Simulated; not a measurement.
# Se on the V(100) surface

Se atoms on one face of a V(100) slab of five planes, one for every nine atoms of the outermost plane. The atoms were relaxed with PBE. Deeper planes are drawn paler.

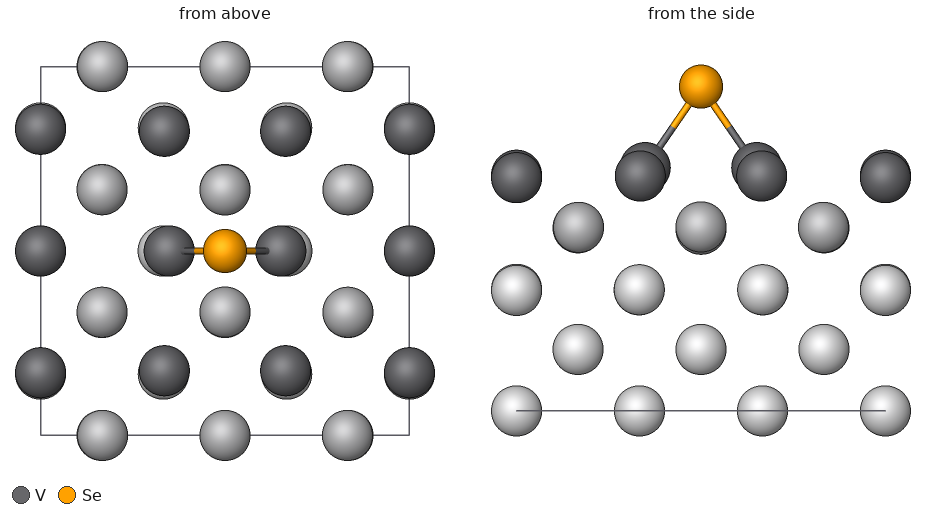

Each Se sits on a bridge between two atoms, 2.16 Å above the outermost plane of V, with Se–V distances of 2.42 Å. Whether another site would be lower in energy isn't told by this run.

The run (relaxation of atoms, PBE, V45Se, 46 atoms, k-mesh 4×4×1, cutoff 420 eV) took 22 min on 8 threads of Arm Neoverse V2, shared host.
